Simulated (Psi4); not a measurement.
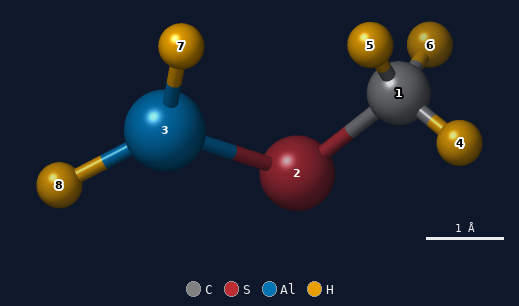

Figure 1. The structure (ball-and-stick view, seen at an oblique angle; atoms are numbered from 1 in the order of the input). Sticks mark near contacts. Bond lengths as drawn: Al–H 1.58 Å, Al–S 2.17 Å, C–H 1.09 Å and C–S 1.82 Å.

Energy and gradient calculation of CH5AlS

System: CH5AlS.
Method: HF/def2-SVPD, RHF (Psi4 1.11).

The geometry comes from this level: PBE0-D4/def2-TZVP.

**Input (calc.py)**
```python
import psi4

psi4.set_memory('1600 MB')
psi4.set_num_threads(1)
psi4.core.set_output_file('psi4.out', False)

molecule = psi4.geometry("""
C     -0.724600     1.053200    -0.503600
S     -1.089900    -0.442800     0.469800
Al     0.859700    -1.372400     0.651800
H     -1.303700     1.020900    -1.425600
H      0.334900     1.125300    -0.747500
H     -1.020100     1.927600     0.074700
H      2.088300    -0.637300    -0.027600
H      0.947600    -2.731800     1.452200
units angstrom
symmetry c1
""")

psi4.set_options({
    'basis': 'def2-SVPD',
    'scf_type': 'df',
    'guess': 'sapgau',
})

e_tot, wfn = psi4.gradient("scf", molecule=molecule, return_wfn=True)
print('gradient / Eh bohr^-1')
print(e_tot.np.round(6))
print(f'energy = {wfn.energy():.10f} Eh')
```

Run on 1 thread of INTEL XEON PLATINUM @ 2.30GHz (Emerald Rapids), 24 GiB of memory available, shared host.

Run as:
```bash
python calc.py
```

**What the program printed**
```
gradient() will perform analytic gradient computation.

   => Loading Basis Set <=

    Name: DEF2-SVPD
    Role: ORBITAL
    Keyword: BASIS

         ---------------------------------------------------------
                                   SCF
                              RHF Reference
                        1 Threads,   1525 MiB Core
         ---------------------------------------------------------

  ==> Geometry <==

    Molecular point group: c1
    Full point group: C1

    Geometry (in Angstrom), charge = 0, multiplicity = 1:

       Center              X                  Y                   Z               Mass
    ------------   -----------------  -----------------  -----------------  -----------------
         C           -0.470755485467     1.551117101698    -0.844221684305    12.000000000000
         S           -0.836055485467     0.055117101698     0.129178315695    31.972071174400
         AL           1.113544514533    -0.874482898302     0.311178315695    26.981538530000
         H           -1.049855485467     1.518817101698    -1.766221684305     1.007825032230
         H            0.588744514533     1.623217101698    -1.088121684305     1.007825032230
         H           -0.766255485467     2.425517101698    -0.265921684305     1.007825032230
         H            2.342144514533    -0.139382898302    -0.368221684305     1.007825032230
         H            1.201444514533    -2.233882898302     1.111578315695     1.007825032230

  Running in c1 symmetry.

  Rotational constants: A =      0.51603  B =      0.14110  C =      0.11317 [cm^-1]
  Rotational constants: A =  15470.14539  B =   4230.18130  C =   3392.72273 [MHz]
  Nuclear repulsion =  134.572350751867305

  Charge       = 0
  Multiplicity = 1
  Electrons    = 40
  Nalpha       = 20
  Nbeta        = 20

  ==> Algorithm <==

  SCF Algorithm Type is DF.
  DIIS enabled.
  MOM disabled.
  Fractional occupation disabled.
  Guess Type is SAPGAU.
  Energy threshold   = 1.00e-08
  Density threshold  = 1.00e-08
  Integral threshold = 1.00e-12

  ==> Primary Basis <==

  Basis Set: DEF2-SVPD
    Blend: DEF2-SVPD
    Number of shells: 49
    Number of basis functions: 111
    Number of Cartesian functions: 117
    Spherical Harmonics?: true
    Max angular momentum: 2

   => Loading Basis Set <=

    Name: (DEF2-SVPD AUX)
    Role: JKFIT
    Keyword: DF_BASIS_SCF

   => Loading Basis Set <=

    Name: SAP_HELFEM_LARGE
    Role: ORBITAL
    Keyword: SAPGAU_BASIS

  ==> Integral Setup <==

  DFHelper Memory: AOs need 0.042 GiB; user supplied 1.118 GiB.
  SCF_SUBTYPE=INCORE selected. In-core MEM_DF algorithm will be used.
  Using in-core AOs.

  ==> MemDFJK: Density-Fitted J/K Matrices <==

    J tasked:                   Yes
    K tasked:                   Yes
    wK tasked:                   No
    Memory [MiB]:              1144
    Algorithm:                 Core
    Schwarz Cutoff:           1E-12
    Mask sparsity (%):       0.6980
    Fitting Condition:        1E-10

   => Auxiliary Basis Set <=

  Basis Set: (DEF2-SVPD AUX)
    Blend: DEF2-UNIVERSAL-JKFIT
    Number of shells: 131
    Number of basis functions: 421
    Number of Cartesian functions: 499
    Spherical Harmonics?: true
    Max angular momentum: 4

  Minimum eigenvalue in the overlap matrix is 4.3698773961E-04.
  Reciprocal condition number of the overlap matrix is 5.2133576313E-05.
    Using symmetric orthogonalization.

  ==> Pre-Iterations <==

   -------------------------------------------------------
    Irrep   Nso     Nmo     Nalpha   Nbeta   Ndocc  Nsocc
   -------------------------------------------------------
     A        111     111      20      20      20       0
   -------------------------------------------------------
    Total     111     111      20      20      20       0
   -------------------------------------------------------

  ==> Iterations <==

                           Total Energy        Delta E     RMS |[F,P]|

   @DF-RHF iter   1:  -679.40985576323453   -6.79410e+02   9.22411e-03 DIIS/ADIIS
   @DF-RHF iter   2:  -679.88801016712887   -4.78154e-01   4.45771e-03 DIIS/ADIIS
   @DF-RHF iter   3:  -680.02664654407204   -1.38636e-01   5.45836e-04 DIIS/ADIIS
   @DF-RHF iter   4:  -680.02957777630343   -2.93123e-03   1.33659e-04 DIIS/ADIIS
   @DF-RHF iter   5:  -680.02978838785407   -2.10612e-04   3.26103e-05 DIIS
   @DF-RHF iter   6:  -680.02980716757997   -1.87797e-05   5.32582e-06 DIIS
   @DF-RHF iter   7:  -680.02980768345913   -5.15879e-07   1.51639e-06 DIIS
   @DF-RHF iter   8:  -680.02980772582509   -4.23660e-08   3.69409e-07 DIIS
   @DF-RHF iter   9:  -680.02980772857404   -2.74895e-09   1.26002e-07 DIIS
   @DF-RHF iter  10:  -680.02980772885360   -2.79556e-10   2.98482e-08 DIIS
   @DF-RHF iter  11:  -680.02980772887224   -1.86446e-11   6.29006e-09 DIIS
  Energy and wave function converged.

  ==> Post-Iterations <==

    Orbital Energies [Eh]
    ---------------------

    Doubly Occupied:

       1A    -91.907338     2A    -58.470504     3A    -11.267535
       4A     -8.941332     5A     -6.629263     6A     -6.627798
       7A     -6.626734     8A     -4.902157     9A     -3.221072
      10A     -3.218905    11A     -3.217674    12A     -1.023752
      13A     -0.844952    14A     -0.610433    15A     -0.592429
      16A     -0.548027    17A     -0.491356    18A     -0.436120
      19A     -0.403272    20A     -0.361947

    Virtual:

      21A      0.051216    22A      0.061268    23A      0.092033
      24A      0.095035    25A      0.113252    26A      0.118444
      27A      0.122159    28A      0.140247    29A      0.153387
      30A      0.169387    31A      0.184815    32A      0.186678
      33A      0.215958    34A      0.230015    35A      0.240389
      36A      0.257909    37A      0.268700    38A      0.273567
      39A      0.276817    40A      0.289461    41A      0.307056
      42A      0.322212    43A      0.332043    44A      0.350249
      45A      0.362272    46A      0.370285    47A      0.385721
      48A      0.393032    49A      0.412380    50A      0.418749
      51A      0.444624    52A      0.461952    53A      0.467361
      54A      0.471504    55A      0.486841    56A      0.495803
      57A      0.502162    58A      0.515489    59A      0.533972
      60A      0.542839    61A      0.551066    62A      0.585758
      63A      0.600600    64A      0.609465    65A      0.617398
      66A      0.664833    67A      0.731261    68A      0.767052
      69A      0.785093    70A      0.790874    71A      0.836620
      72A      0.852661    73A      0.876879    74A      0.977232
      75A      1.025373    76A      1.052167    77A      1.061576
      78A      1.093092    79A      1.113124    80A      1.143494
      81A      1.163515    82A      1.197577    83A      1.225123
      84A      1.248262    85A      1.298373    86A      1.299578
      87A      1.324072    88A      1.349385    89A      1.369376
      90A      1.599676    91A      1.632734    92A      1.807187
      93A      1.875677    94A      1.926687    95A      1.975640
      96A      2.022535    97A      2.031244    98A      2.058063
      99A      2.138176   100A      2.161844   101A      2.319365
     102A      2.328195   103A      2.341092   104A      2.365433
     105A      2.494194   106A      2.599523   107A      2.812107
     108A      2.820856   109A      3.132489   110A      3.390248
     111A      3.404857

    Final Occupation by Irrep:
              A
    DOCC [    20 ]
    NA   [    20 ]
    NB   [    20 ]

  @DF-RHF Final Energy:  -680.02980772887224

   => Energetics <=

    Nuclear Repulsion Energy =            134.5723507518673046
    One-Electron Energy =               -1208.5191136149819613
    Two-Electron Energy =                 393.9169551342424143
    Total Energy =                       -680.0298077288721288

Computation Completed

Properties will be evaluated at   0.000000,   0.000000,   0.000000 [a0]

Properties computed using the SCF density matrix

 Multipole Moments:

 ------------------------------------------------------------------------------------
     Multipole            Electronic (a.u.)      Nuclear  (a.u.)        Total (a.u.)
 ------------------------------------------------------------------------------------

 L = 1.  Multiply by 2.5417464519 to convert [e a0] to [Debye]
 Dipole X            :         -0.7325118            1.1166025            0.3840906
 Dipole Y            :         -3.4147110            3.8070121            0.3923011
 Dipole Z            :          2.2020469           -2.5134631           -0.3114162
 Magnitude           :                                                    0.6311940

 ------------------------------------------------------------------------------------

	total time  =          1 seconds =       0.02 minutes

         ------------------------------------------------------------
                                   SCF GRAD
         ------------------------------------------------------------

  ==> Geometry <==

    Molecular point group: c1
    Full point group: C1

    Geometry (in Angstrom), charge = 0, multiplicity = 1:

       Center              X                  Y                   Z               Mass
    ------------   -----------------  -----------------  -----------------  -----------------
         C           -0.470755485467     1.551117101698    -0.844221684305    12.000000000000
         S           -0.836055485467     0.055117101698     0.129178315695    31.972071174400
         AL           1.113544514533    -0.874482898302     0.311178315695    26.981538530000
         H           -1.049855485467     1.518817101698    -1.766221684305     1.007825032230
         H            0.588744514533     1.623217101698    -1.088121684305     1.007825032230
         H           -0.766255485467     2.425517101698    -0.265921684305     1.007825032230
         H            2.342144514533    -0.139382898302    -0.368221684305     1.007825032230
         H            1.201444514533    -2.233882898302     1.111578315695     1.007825032230

  Nuclear repulsion =  134.572350751867305

  ==> Basis Set <==

  Basis Set: DEF2-SVPD
    Blend: DEF2-SVPD
    Number of shells: 49
    Number of basis functions: 111
    Number of Cartesian functions: 117
    Spherical Harmonics?: true
    Max angular momentum: 2

  ==> DFJKGrad: Density-Fitted SCF Gradients <==

    Gradient:                    1
    J tasked:                  Yes
    K tasked:                  Yes
    wK tasked:                  No
    Integrals threads:           1
    Memory [MiB]:             1144
    Schwarz Cutoff:          1E-12
    Fitting Condition:       1E-10

   => Auxiliary Basis Set <=

  Basis Set: (DEF2-SVPD AUX)
    Blend: DEF2-UNIVERSAL-JKFIT
    Number of shells: 131
    Number of basis functions: 421
    Number of Cartesian functions: 499
    Spherical Harmonics?: true
    Max angular momentum: 4

  -Total Gradient:
     Atom            X                  Y                   Z
    ------   -----------------  -----------------  -----------------
       1        0.000668134620    -0.005215050342     0.003081439888
       2        0.004976355723     0.001398119272    -0.001804284994
       3       -0.006518480794     0.004743418745    -0.001596970136
       4       -0.001172302516    -0.000798685795    -0.000987452047
       5        0.002333248929    -0.000969724254     0.000129795243
       6       -0.000714063753     0.000625103390     0.001391939239
       7        0.001083239452     0.001738689338    -0.001248951687
       8       -0.000656131664    -0.001521870352     0.001034484493

	total time  =          0 seconds =       0.00 minutes
```

**Standard output**
```
gradient / Eh bohr^-1
[[ 0.000668 -0.005215  0.003081]
 [ 0.004976  0.001398 -0.001804]
 [-0.006518  0.004743 -0.001597]
 [-0.001172 -0.000799 -0.000987]
 [ 0.002333 -0.00097   0.00013 ]
 [-0.000714  0.000625  0.001392]
 [ 0.001083  0.001739 -0.001249]
 [-0.000656 -0.001522  0.001034]]
energy = -680.0298077289 Eh
```

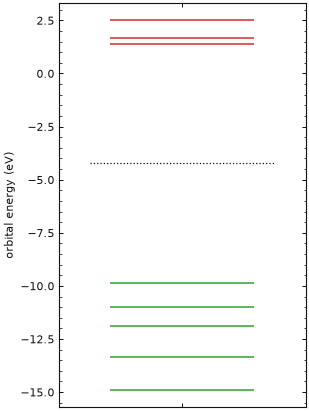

Figure 2. Orbital energies near the frontier; the dotted line parts filled from empty levels, and levels within 0.02 eV of each other stand side by side. Highest filled −9.85 eV, lowest empty 1.39 eV, 11.24 eV apart.

**Results in brief**

| quantity | value |
| --- | --- |
| outcome | converged |
| total energy | −680.029808 hartree |
| basis functions | 111 |
| largest force | 0.423 eV/Å |
| HOMO | −9.85 eV |
| LUMO | 1.39 eV |
| dipole moment | 1.60 D |
| wall time | 1.8 s |
| peak memory | 0.27 GiB |
